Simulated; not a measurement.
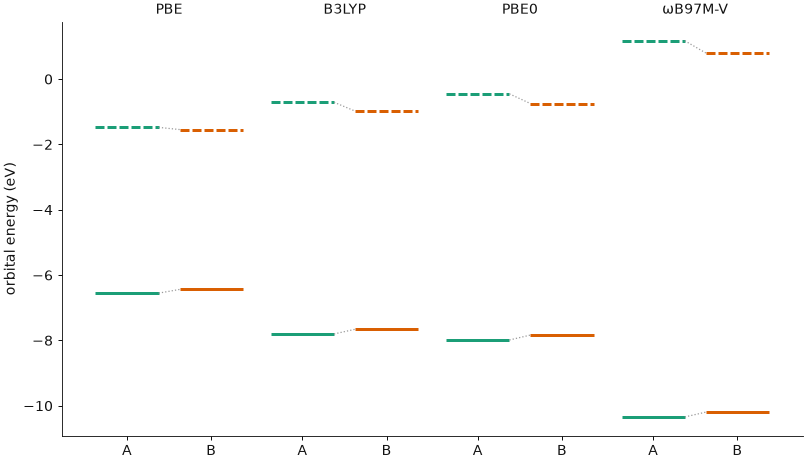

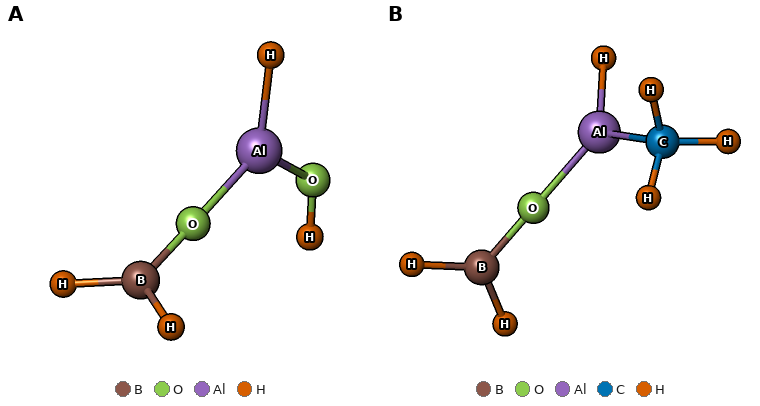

One change: A, AlBH₄O₂ (SMILES B[O][AlH][OH]), becomes B, CH₆AlBO (SMILES B[O][AlH][CH3]). OH on Al is replaced by CH₃. HOMO (solid) and LUMO (dashed) computed in def2-TZVPP at PBE0-D4/def2-TZVP geometries, both minima by their frequencies, gas phase. Empty levels above zero depend strongly on the basis.

What does the change do to HOMO and LUMO?

Answer. PBE: the HOMO rises by 0.11 eV, the LUMO falls by 0.07 eV, and the separation goes from 5.08 to 4.89 eV. B3LYP: the HOMO rises by 0.14 eV, the LUMO falls by 0.27 eV, and the separation goes from 7.09 to 6.68 eV. PBE0: the HOMO rises by 0.15 eV, the LUMO falls by 0.30 eV, and the separation goes from 7.54 to 7.09 eV. ωB97M-V: the HOMO rises by 0.15 eV, the LUMO falls by 0.38 eV, and the separation goes from 11.52 to 10.99 eV.

Do the functionals agree on the effect?

Answer. They agree on the direction for both levels; the HOMO shift lies between 0.11 and 0.15 eV and the LUMO shift between −0.38 and −0.07 eV, while the separations themselves differ by up to 6.4 eV between functionals.

Known limits of this run: one conformer of each flexible molecule.
